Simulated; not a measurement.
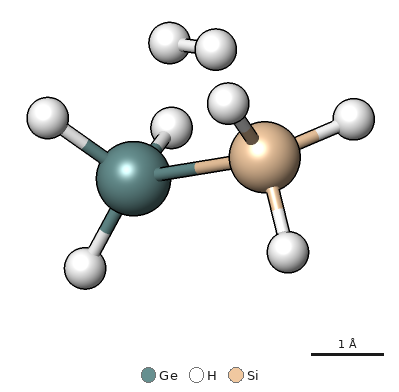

GeSiH8, before the constrained relaxation. Style: ball-and-stick. Shown from a free direction.

The reaction that was planned forms Ge1–Si7, H2–H6 and breaks Ge1–H2, H6–Si7 (atoms numbered from 1 in input order).

Method: RKS PBE0-D4/def2-SVP.

Input
```yaml
crystal:
  periodic: [false, false, false]
  atoms:
    - {symbol: Ge, position_ang: [-1.043600, 0.419300, -0.737900]}
    - {symbol: H, position_ang: [0.875300, 0.170400, -1.247500]}
    - {symbol: H, position_ang: [-0.852800, -0.545600, -1.906500]}
    - {symbol: H, position_ang: [-2.566900, 0.741000, -0.826100]}
    - {symbol: H, position_ang: [-0.417000, 1.711200, -1.256000]}
    - {symbol: H, position_ang: [1.265100, -0.134100, -0.412600]}
    - {symbol: Si, position_ang: [0.509600, -0.461200, 1.279400]}
    - {symbol: H, position_ang: [1.551200, 0.504600, 1.648600]}
    - {symbol: H, position_ang: [-0.339200, -0.600000, 2.468700]}
    - {symbol: H, position_ang: [1.018300, -1.805500, 0.989900]}
basis:
  gaussian: {orbitals: def2-SVP}
hamiltonian: {xc: pbe0, dispersion: d4}
relax: {f_tol: 0.08, max_steps: 120, escape_saddle: false, constraints: [{distance: [0, 6]}, {distance: [1, 5]}, {distance: [0, 1]}, {distance: [5, 6]}]}
```

Question: What does the optimiser find from here?

Answer: The optimiser took 4 steps. The largest move after the best rigid fit is that of H8, 0.24 Å. Largest moves by element: H 0.24 Å, Si 0.12 Å, Ge 0.10 Å. Near-neighbour distances that change, for instance: Si7–H9 1.468 → 1.506 Å, Si7–H10 1.466 → 1.494 Å, Ge1–H3 1.527 → 1.541 Å, Ge1–H4 1.559 → 1.549 Å. Bond angles that change, for instance: Ge1–Si7–H9 107.7° → 118.7°, H4–Ge1–Si7 132.3° → 122.7°, Ge1–Si7–H8 112.5° → 105.1°. The run took of the order of 40 core-seconds on a shared host.

The structure at the end:

```xyz
10

Ge   -1.0632    0.4570   -0.8309
H     0.8932    0.1056   -1.0615
H    -0.8328   -0.6153   -1.9137
H    -2.5850    0.7281   -0.7332
H    -0.3638    1.7684   -1.2375
H     1.4216   -0.2012   -0.3076
Si    0.3942   -0.4364    1.2512
H     1.4614    0.5916    1.4487
H    -0.2910   -0.6528    2.5749
H     0.9654   -1.7449    0.8095
```

The end point in the same view:

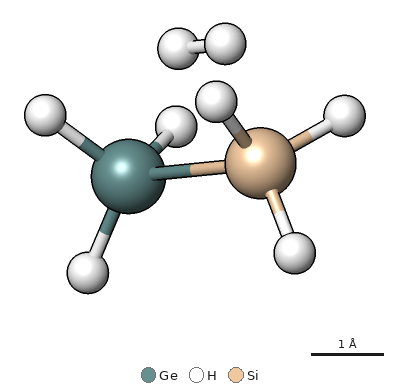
